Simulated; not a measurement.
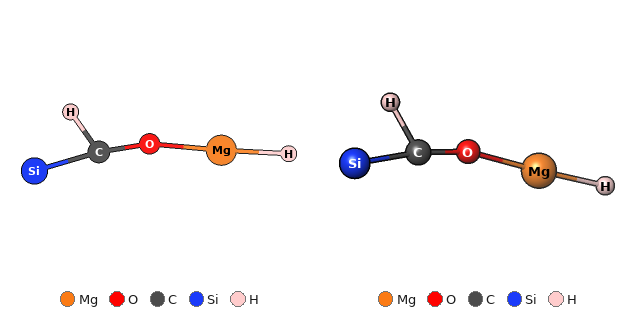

The same structure drawn twice, from different directions.

Which formula does it have?

Answer. CH₂MgOSi, 6 atoms: 1 carbon, 2 hydrogen, 1 magnesium, 1 oxygen and 1 silicon.

Count the bonded pairs by element.

Answer. 1 Mg–O, 1 C–O, 1 Mg–H, 1 C–Si, 1 C–H. Sticks follow a distance rule.

More results for the same structure follow; atom numbers are the same in all pictures, views and colours differ. The geometry was computed by an optimisation with PBE0-D4/def2-TZVP. No frequency run is at hand to confirm it as a minimum.

## Geometry

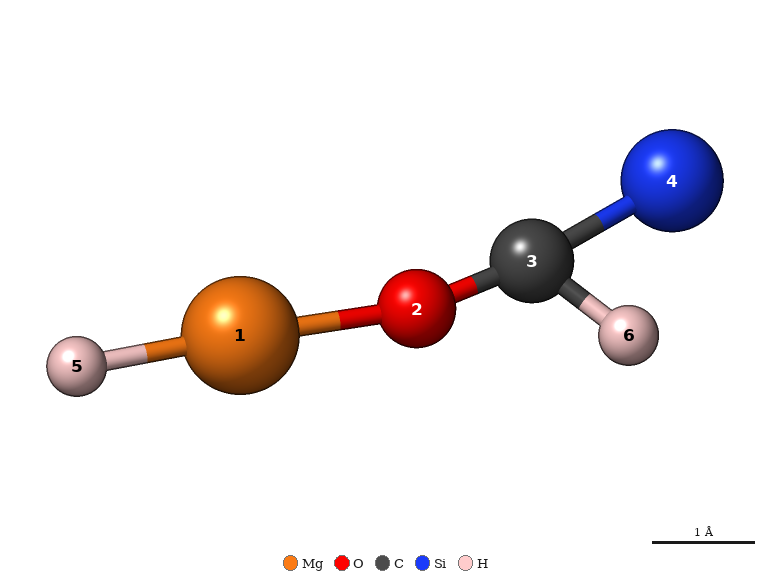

Numbered structure. No frequency run is at hand to confirm it as a minimum.

Give the bond lengths.

```csv
bond,length (Å)
Mg1–O2,1.796
Mg1–H5,1.681
O2–C3,1.286
C3–Si4,1.687
C3–H6,1.217
```

## Electronic properties

No frequency run is at hand to confirm it as a minimum. Properties computed with RKS PBE0-D4/def2-TZVPP.

What is the HOMO energy (Kohn–Sham orbital)?

Answer. −5.21 eV.

What is the LUMO energy (Kohn–Sham orbital)?

Answer. −1.24 eV.

## Dipole moment

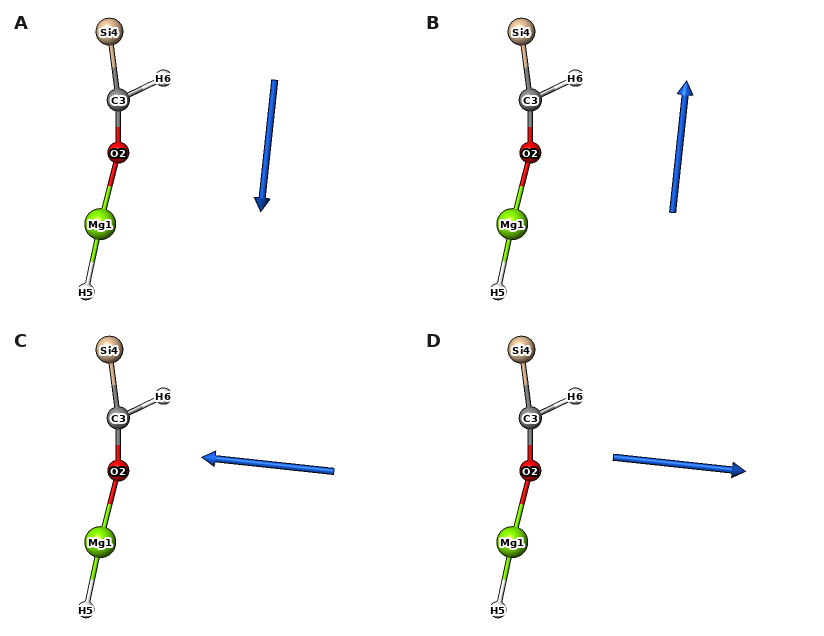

The same molecule four times, each with an arrow. No frequency run is at hand to confirm it as a minimum. Method: RKS PBE0-D4/def2-TZVP.

Which arrow points along the dipole moment, from the negative to the positive end?

Answer. A. The dipole moment is 3.13 D; it points from the side of Si4 to the side of H5 (the outermost atoms at the two ends).

## Charges

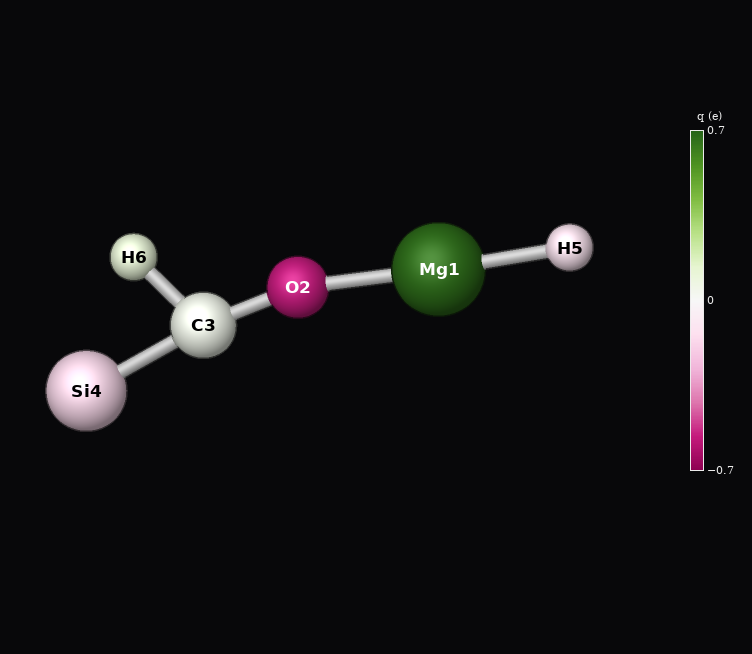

Atoms are coloured by their Mulliken charges. No frequency run is at hand to confirm it as a minimum. Properties computed with RKS PBE0-D4/def2-TZVP.

List the Mulliken charges.

```tsv
atom	value (e)
Mg1	0.67
O2	−0.56
C3	0.04
Si4	−0.16
H5	−0.11
H6	0.11
```

Mulliken values depend strongly on the basis set and can even reverse the polarity of a bond.

Wall time of the runs with 6 atoms in the input: PBE0-D4/def2-TZVPP, 2 s; PBE0-D4/def2-TZVP, 23 s. They ran on 2 threads of Arm Neoverse V2. Launch command: `dft run in.yaml --threads 2 --pin off --events-out ev --progress --plain --max-ram 4352MiB`. Each time covers all that its run computed. The hosts were shared, and the program was a development build.
